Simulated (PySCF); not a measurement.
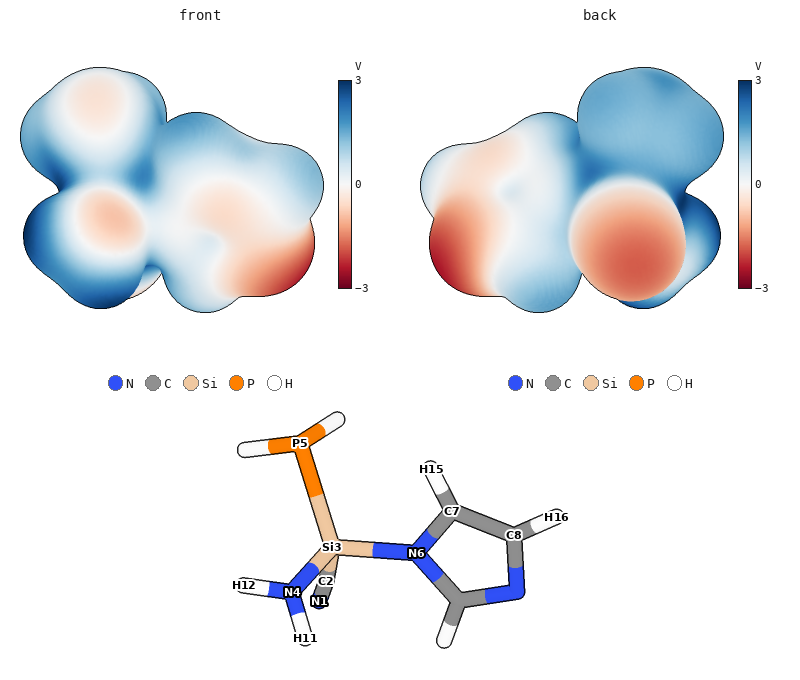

The picture shows: C₄H₇N₄PSi. The electrostatic potential painted on the density surface at 0.004 e/bohr³, seen from the front and from behind; the colour scale runs from red (negative) to blue (positive). The bare structure is drawn below in the same view.

Geometry: GFN2-xTB.

All numbers below come from PySCF 2.14.0, PBE0/pcSseg-1, SCF density, gas phase, non-relativistic.

Input file:

```
{"job": {"kind": "nmr", "xc": "PBE0", "basis": "pcSseg-1"}, "charge": 0, "multiplicity": 1}
N     -2.632360     0.134108    -2.171263
C     -1.974865     0.049082    -1.237779
Si    -0.995814    -0.065033     0.365810
N     -1.276611    -1.514603     1.238229
P     -1.274417     1.635068     1.791698
N      0.659110    -0.089555    -0.200857
C      1.751293     0.437193     0.446169
C      2.837690     0.146223    -0.315086
N      2.449851    -0.551573    -1.422660
C      1.165147    -0.673371    -1.326540
H     -1.013863    -2.411805     0.863491
H     -2.052327    -1.597254     1.873473
H     -2.648041     1.703651     1.629171
H     -1.048503     2.629344     0.851731
H      1.641524     0.960571     1.375251
H      3.868607     0.385897    -0.149996
H      0.536582    -1.165915    -2.040916
```

Run with:

```sh
OMP_NUM_THREADS=1 python probes_run.py task.json out
```

Q: Where is the surface potential most negative and most positive?

A: The most negative region (about −2.4 V) lies over N9, the most positive (about +2.9 V) over Si3, H11 and H12. N9 is a likely acceptor of a hydrogen bond.

Q: What dipole moment does the calculation give?

A: Its dipole moment is 4.83 D.

Timing: the PBE0/pcSseg-1 NMR shielding run behind this (17 atoms in its input) needed 2.7 min of wall time on one thread (processor not recorded).
